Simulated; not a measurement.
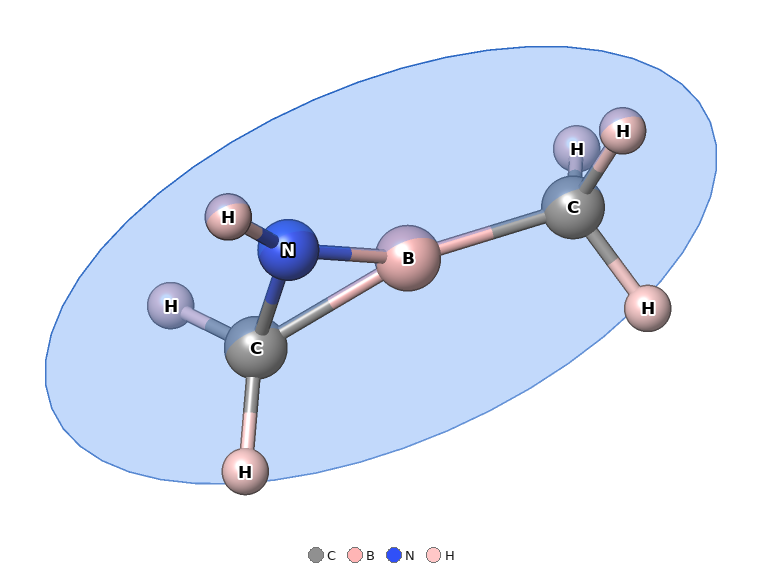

All proper rotation axes (lines) and mirror planes (discs) of the structure are drawn in. Depth is shown by fading: the farther an atom, the more it takes the colour of the background. The geometry was computed by an optimisation with PBE-D4/def2-SVP. No frequency run is at hand to confirm it as a minimum.

Question: Name the symmetry elements and the point group.

Answer: It has 1 mirror plane. Point group Cs. The group has 2 operations. The geometry is achiral, and symmetry allows a dipole moment.

Run time: the run behind this (10 atoms in its input) took 22 s (wall time) on 2 threads of Arm Neoverse V1. The host was shared with other jobs. The program was a development build.
